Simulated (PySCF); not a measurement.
# GeCl: single-point calculation

System: GeCl, multiplicity 2.
Method: UHF/sbkjc, TDHF (PySCF 2.14.0).

Some settings of this run were made unusual or wrong on purpose.

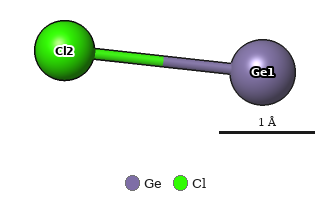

Figure 1. The structure (ball-and-stick view, seen at a tilt; atoms are numbered from 1 in the order of the input). Sticks mark near contacts.

### Input
```python
from pyscf import gto, scf, tdscf

mol = gto.M(
    atom='Ge 0 0 0; Cl 0 0 2.13',
    basis='sbkjc',
    ecp={'Ge': 'sbkjc', 'Cl': 'sbkjc'},
    charge=0,
    spin=1,
    verbose=4,
)
mf = scf.UHF(mol)
mf.conv_tol = 1e-16
mf.kernel()
td = tdscf.TDHF(mf)
td.nstates = 5
td.kernel()
td.analyze(verbose=3)
mf.dip_moment()
print('orbital energies (hartree):', [e[max(0, n-3):n+3].round(4) for e, n in zip(mf.mo_energy, mol.nelec)])
```

Launch command:
```bash
OMP_NUM_THREADS=1 python input.py
```

### Output
```
PySCF version 2.14.0

[INPUT] verbose = 4
[INPUT] num. atoms = 2
[INPUT] num. electrons = 11
[INPUT] charge = 0
[INPUT] spin (= nelec alpha-beta = 2S) = 1
[INPUT] symmetry False subgroup None
[INPUT] Mole.unit = angstrom
[INPUT] Symbol           X                Y                Z      unit          X                Y                Z       unit  Magmom
[INPUT]  1 Ge     0.000000000000   0.000000000000   0.000000000000 AA    0.000000000000   0.000000000000   0.000000000000 Bohr   0.0
[INPUT]  2 Cl     0.000000000000   0.000000000000   2.130000000000 AA    0.000000000000   0.000000000000   4.025116645324 Bohr   0.0

nuclear repulsion = 6.9563201435493
number of shells = 8
number of NR pGTOs = 36
number of NR cGTOs = 16
basis = sbkjc
ecp = {'Ge': 'sbkjc', 'Cl': 'sbkjc'}

******** <class 'pyscf.scf.uhf.UHF'> ********
method = UHF
initial guess = minao
damping factor = 0
level_shift factor = 0
DIIS = <class 'pyscf.scf.diis.CDIIS'>
diis_start_cycle = 1
diis_space = 8
diis_damp = 0
SCF conv_tol = 1e-16
SCF conv_tol_grad = None
SCF max_cycles = 50
direct_scf = True
direct_scf_tol = 1e-13
number electrons alpha = 6  beta = 5
Set gradient conv threshold to 1e-08
init E= -17.4343546905101

WARN: alpha nocc = 6  HOMO 0.00938099137464475 >= LUMO 0.00938099137464622

  beta  nocc = 5  HOMO = -0.231576706750875  LUMO = 0.00938099137464475

WARN: HOMO 0.00938099137464475 >= LUMO 0.00938099137464475

cycle= 1 E= -18.3613951758027  delta_E= -0.927  |g|= 0.122  |ddm|= 1.96
  alpha nocc = 6  HOMO = -0.287167573783097  LUMO = 0.00547900226123277
  beta  nocc = 5  HOMO = -0.456146929256777  LUMO = -0.0261448607732446
  HOMO = -0.287167573783  LUMO = -0.0261448607732  gap/eV = 7.10279
cycle= 2 E= -18.3837832942797  delta_E= -0.0224  |g|= 0.0407  |ddm|= 0.37
  alpha nocc = 6  HOMO = -0.286966409006209  LUMO = 0.0259954176998909
  beta  nocc = 5  HOMO = -0.42494100783188  LUMO = -0.0071625974972982
  HOMO = -0.286966409006  LUMO = -0.0071625974973  gap/eV = 7.61385
cycle= 3 E= -18.3864628174064  delta_E= -0.00268  |g|= 0.0161  |ddm|= 0.119
  alpha nocc = 6  HOMO = -0.289178905157752  LUMO = 0.0349284030224137
  beta  nocc = 5  HOMO = -0.41874822578534  LUMO = 0.00116781377973263
  HOMO = -0.289178905158  LUMO = 0.00116781377973  gap/eV = 7.90074
cycle= 4 E= -18.3871876093064  delta_E= -0.000725  |g|= 0.00536  |ddm|= 0.076
  alpha nocc = 6  HOMO = -0.291708719627793  LUMO = 0.0348824596310517
  beta  nocc = 5  HOMO = -0.418408403507883  LUMO = 0.000946680641521702
  HOMO = -0.291708719628  LUMO = 0.000946680641522  gap/eV = 7.96356
cycle= 5 E= -18.3872706665667  delta_E= -8.31e-05  |g|= 0.00103  |ddm|= 0.0329
  alpha nocc = 6  HOMO = -0.291498737718044  LUMO = 0.034999157662519
  beta  nocc = 5  HOMO = -0.418517270197102  LUMO = 0.00110552201355008
  HOMO = -0.291498737718  LUMO = 0.00110552201355  gap/eV = 7.96217
cycle= 6 E= -18.3872732382462  delta_E= -2.57e-06  |g|= 0.000331  |ddm|= 0.00387
  alpha nocc = 6  HOMO = -0.291597907907153  LUMO = 0.0350498371051982
  beta  nocc = 5  HOMO = -0.418587148011669  LUMO = 0.00116248195236124
  HOMO = -0.291597907907  LUMO = 0.00116248195236  gap/eV = 7.96642
cycle= 7 E= -18.3872735738097  delta_E= -3.36e-07  |g|= 7.27e-05  |ddm|= 0.00156
  alpha nocc = 6  HOMO = -0.291551019612463  LUMO = 0.0350302238421727
  beta  nocc = 5  HOMO = -0.418625616916604  LUMO = 0.00115277776628586
  HOMO = -0.291551019612  LUMO = 0.00115277776629  gap/eV = 7.96488
cycle= 8 E= -18.3872735913825  delta_E= -1.76e-08  |g|= 1.68e-05  |ddm|= 0.000347
  alpha nocc = 6  HOMO = -0.291570692751033  LUMO = 0.0350391906447716
  beta  nocc = 5  HOMO = -0.418616084384323  LUMO = 0.00116110977802997
  HOMO = -0.291570692751  LUMO = 0.00116110977803  gap/eV = 7.96564
cycle= 9 E= -18.3872735923309  delta_E= -9.48e-10  |g|= 4.43e-06  |ddm|= 7.16e-05
  alpha nocc = 6  HOMO = -0.291566386513614  LUMO = 0.0350370228018229
  beta  nocc = 5  HOMO = -0.418617113702673  LUMO = 0.001159801735787
  HOMO = -0.291566386514  LUMO = 0.00115980173579  gap/eV = 7.96549
cycle= 10 E= -18.3872735923854  delta_E= -5.45e-11  |g|= 9.39e-07  |ddm|= 1.64e-05
  alpha nocc = 6  HOMO = -0.291565999830322  LUMO = 0.0350370542611549
  beta  nocc = 5  HOMO = -0.41861696188346  LUMO = 0.00115995118230927
  HOMO = -0.29156599983  LUMO = 0.00115995118231  gap/eV = 7.96548
cycle= 11 E= -18.387273592388  delta_E= -2.57e-12  |g|= 3.12e-07  |ddm|= 4.05e-06
  alpha nocc = 6  HOMO = -0.291566032642102  LUMO = 0.0350370108848408
  beta  nocc = 5  HOMO = -0.418616995252799  LUMO = 0.00115991756180645
  HOMO = -0.291566032642  LUMO = 0.00115991756181  gap/eV = 7.96548
cycle= 12 E= -18.3872735923883  delta_E= -3.27e-13  |g|= 1.71e-07  |ddm|= 1.36e-06
  alpha nocc = 6  HOMO = -0.291566022414066  LUMO = 0.0350370098647408
  beta  nocc = 5  HOMO = -0.418617020249504  LUMO = 0.00115991715460972
  HOMO = -0.291566022414  LUMO = 0.00115991715461  gap/eV = 7.96548
cycle= 13 E= -18.3872735923885  delta_E= -1.31e-13  |g|= 5.41e-08  |ddm|= 1.15e-06
  alpha nocc = 6  HOMO = -0.291566028693903  LUMO = 0.0350370027945135
  beta  nocc = 5  HOMO = -0.418617025774794  LUMO = 0.00115990699225144
  HOMO = -0.291566028694  LUMO = 0.00115990699225  gap/eV = 7.96548
cycle= 14 E= -18.3872735923885  delta_E= 3.55e-15  |g|= 1.43e-08  |ddm|= 3.37e-07
  alpha nocc = 6  HOMO = -0.291566029223383  LUMO = 0.0350370035254135
  beta  nocc = 5  HOMO = -0.418617024305164  LUMO = 0.00115990687054368
  HOMO = -0.291566029223  LUMO = 0.00115990687054  gap/eV = 7.96548
cycle= 15 E= -18.3872735923885  delta_E= -1.42e-14  |g|= 8.53e-09  |ddm|= 4.27e-08
  alpha nocc = 6  HOMO = -0.291566029069474  LUMO = 0.035037004002572
  beta  nocc = 5  HOMO = -0.418617024267869  LUMO = 0.00115990712421676
  HOMO = -0.291566029069  LUMO = 0.00115990712422  gap/eV = 7.96548
cycle= 16 E= -18.3872735923885  delta_E= 1.42e-14  |g|= 6.51e-09  |ddm|= 1.88e-08
  alpha nocc = 6  HOMO = -0.291566029074442  LUMO = 0.035037004244076
  beta  nocc = 5  HOMO = -0.418617023933387  LUMO = 0.00115990717120407
  HOMO = -0.291566029074  LUMO = 0.0011599071712  gap/eV = 7.96548
cycle= 17 E= -18.3872735923885  delta_E= 7.11e-15  |g|= 5.42e-09  |ddm|= 6.82e-09
  alpha nocc = 6  HOMO = -0.291566029442591  LUMO = 0.0350370046302995
  beta  nocc = 5  HOMO = -0.418617023888247  LUMO = 0.0011599073624744
  HOMO = -0.291566029443  LUMO = 0.00115990736247  gap/eV = 7.96548
cycle= 18 E= -18.3872735923885  delta_E= -1.42e-14  |g|= 4.83e-09  |ddm|= 1.01e-08
  alpha nocc = 6  HOMO = -0.291566029454434  LUMO = 0.0350370049703415
  beta  nocc = 5  HOMO = -0.418617022444328  LUMO = 0.00115990809335442
  HOMO = -0.291566029454  LUMO = 0.00115990809335  gap/eV = 7.96548
cycle= 19 E= -18.3872735923885  delta_E= 1.07e-14  |g|= 5.78e-09  |ddm|= 1.57e-08
  alpha nocc = 6  HOMO = -0.291566029339268  LUMO = 0.035037004717041
  beta  nocc = 5  HOMO = -0.418617022584605  LUMO = 0.00115990744332506
  HOMO = -0.291566029339  LUMO = 0.00115990744333  gap/eV = 7.96548
cycle= 20 E= -18.3872735923885  delta_E= -1.07e-14  |g|= 3.82e-09  |ddm|= 1.72e-08
  alpha nocc = 6  HOMO = -0.291566029226514  LUMO = 0.0350370050275099
  beta  nocc = 5  HOMO = -0.418617022136506  LUMO = 0.0011599078769855
  HOMO = -0.291566029227  LUMO = 0.00115990787699  gap/eV = 7.96548
cycle= 21 E= -18.3872735923885  delta_E= 7.11e-15  |g|= 6.81e-09  |ddm|= 4.54e-08
  alpha nocc = 6  HOMO = -0.29156602931049  LUMO = 0.0350370051464914
  beta  nocc = 5  HOMO = -0.41861702255848  LUMO = 0.00115990771633756
  HOMO = -0.29156602931  LUMO = 0.00115990771634  gap/eV = 7.96548
cycle= 22 E= -18.3872735923885  delta_E= -3.55e-15  |g|= 3.49e-09  |ddm|= 3.09e-08
  alpha nocc = 6  HOMO = -0.291566029359198  LUMO = 0.0350370052630307
  beta  nocc = 5  HOMO = -0.418617022480789  LUMO = 0.00115990773639685
  HOMO = -0.291566029359  LUMO = 0.0011599077364  gap/eV = 7.96548
cycle= 23 E= -18.3872735923885  delta_E= -7.11e-15  |g|= 2.8e-09  |ddm|= 5.28e-09
  alpha nocc = 6  HOMO = -0.291566029385732  LUMO = 0.0350370053411904
  beta  nocc = 5  HOMO = -0.418617022433409  LUMO = 0.00115990776524733
  HOMO = -0.291566029386  LUMO = 0.00115990776525  gap/eV = 7.96548
cycle= 24 E= -18.3872735923885  delta_E= 7.11e-15  |g|= 2.48e-09  |ddm|= 2.39e-09
  alpha nocc = 6  HOMO = -0.291566029413024  LUMO = 0.0350370054026521
  beta  nocc = 5  HOMO = -0.418617022352064  LUMO = 0.00115990778688824
  HOMO = -0.291566029413  LUMO = 0.00115990778689  gap/eV = 7.96548
cycle= 25 E= -18.3872735923885  delta_E= 3.55e-15  |g|= 2.27e-09  |ddm|= 1.35e-09
  alpha nocc = 6  HOMO = -0.29156602943856  LUMO = 0.0350370054577738
  beta  nocc = 5  HOMO = -0.418617022278028  LUMO = 0.00115990781197017
  HOMO = -0.291566029439  LUMO = 0.00115990781197  gap/eV = 7.96548
cycle= 26 E= -18.3872735923885  delta_E=    0  |g|= 2.12e-09  |ddm|= 1.02e-09
  alpha nocc = 6  HOMO = -0.2915660295072  LUMO = 0.0350370055718738
  beta  nocc = 5  HOMO = -0.418617022071921  LUMO = 0.00115990778257302
  HOMO = -0.291566029507  LUMO = 0.00115990778257  gap/eV = 7.96548
```

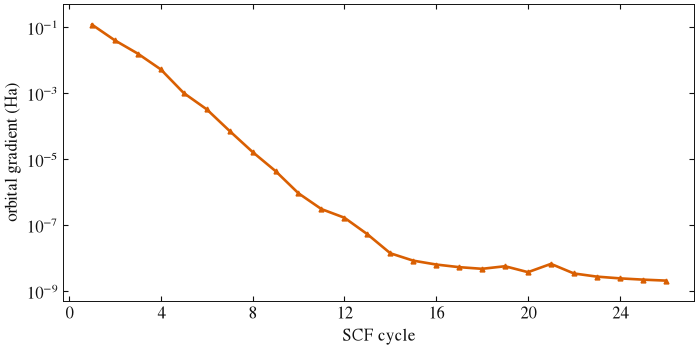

Figure 2. Convergence of the self-consistent field: orbital gradient against the SCF cycle. The residual lingers near 5 × 10⁻⁹ from about step 15 to 25 before it falls again.

```
Extra cycle  E= -18.3872735923885  delta_E= 7.11e-15  |g|= 1.31e-09  |ddm|= 5.46e-09
converged SCF energy = -18.3872735923885  <S^2> = 0.75274954  2S+1 = 2.0027477

******** <class 'pyscf.tdscf.uhf.TDHF'> for <class 'pyscf.scf.uhf.UHF'> ********
nstates = 5
deg_eia_thresh = 1.000e-03
wfnsym = None
conv_tol = 1e-05
eigh lindep = 1e-12
eigh level_shift = 0
eigh max_cycle = 100

Excitation energies (eV)
[3.23588224 3.67380985 5.43304063 5.62677589 6.04856063]

** Excitation energies and oscillator strengths **
Excited State   1:      3.23588 eV    383.15 nm  f=0.0021
Excited State   2:      3.67381 eV    337.48 nm  f=0.0013
Excited State   3:      5.43304 eV    228.20 nm  f=0.1004
Excited State   4:      5.62678 eV    220.35 nm  f=0.1271
Excited State   5:      6.04856 eV    204.98 nm  f=0.0021
Dipole moment(X, Y, Z, Debye):  0.00000,  0.00000, -2.70843
orbital energies (hartree): [array([-0.4695, -0.4434, -0.2916, -0.018 ,  0.0816,  0.2177]), array([-0.4698, -0.4627, -0.4186,  0.0012,  0.035 ,  0.095 ])]
```

### Outcome

```json
{"quantity": "outcome", "value": "converged"}
{"quantity": "SCF energy", "value": "−18.387274 hartree"}
{"quantity": "⟨S²⟩", "value": "0.753"}
{"quantity": "dipole moment", "value": "2.71 D"}
{"quantity": "hardware", "value": "1 CPU thread, shared host"}
{"quantity": "wall time", "value": "1.7 s"}
```

### What went wrong

Some settings of this run were drawn to be unusual or wrong. It converged; results that depend on the unusual settings are not reference values.

Hardware: one thread of Arm Neoverse N1. The machine was shared with other jobs.
